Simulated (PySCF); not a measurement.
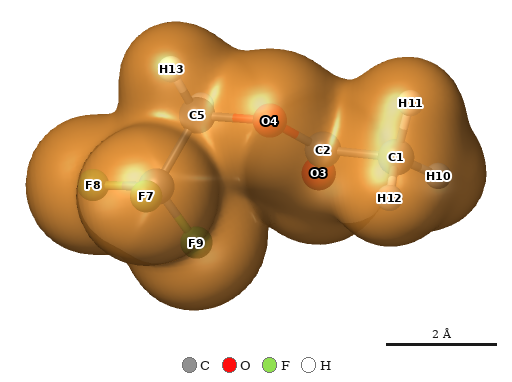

Figure. C$_{4}$H$_{5}$F$_{3}$O$_{2}$ (SMILES CC(=[O+])OCC(F)(F)F) (charge +1, doublet). Isosurface of the total electron density at 0.05 e/Å³ (orange), seen at a tilt.

Geometry: PBE0-D3(BJ)/def2-SVP.

Computed with PySCF, DFT single point, gas phase, functional wB97X.

The calculation's input:

```
{"job": {"kind": "sp", "xc": "wB97X", "basis": "ma-def2-TZVP", "d3": "d3bj", "grid": 2}, "charge": 1, "multiplicity": 2}
C     -2.391707     0.119689    -0.399555
C     -0.999665    -0.380431    -0.258019
O     -0.639791    -1.216222    -1.117967
O     -0.257803     0.025414     0.692047
C      1.124627    -0.405392     0.819424
C      1.998299     0.505547    -0.038211
F      1.963662     1.747254     0.400650
F      3.230544     0.051506    -0.021919
F      1.531233     0.488987    -1.293068
H     -2.953213    -0.425778    -1.170970
H     -2.875532     0.009763     0.585725
H     -2.311501     1.185176    -0.679505
H      1.364496    -0.291729     1.882632
H      1.229508    -1.452843     0.500275
```

Run with:

```sh
OMP_NUM_THREADS=1 python redox_run.py task.json out
```

Q: Which contacts does the surface bridge?

A: At this value the surface is in one piece. It bridges the sampled C–O (1.25 Å), C–F (1.31 Å), C–C (1.49 Å) and C–H (1.10 Å) contacts, where the density stays above the isovalue. On the grid the lowest density along these lines, outside the cores, is 2.6 e/Å³ (C–O, 1.25 Å), 2.1 e/Å³ (C–F, 1.31 Å), 1.8 e/Å³ (C–C, 1.49 Å) and 2 e/Å³ (C–H, 1.10 Å).

Run time: a run of the PySCF calculation behind this (14 atoms in its input) took 1.8 min of wall time on one thread of Intel Xeon Platinum 8488C, with a peak memory of 1.7 GiB. The host was shared, so the time is rough.
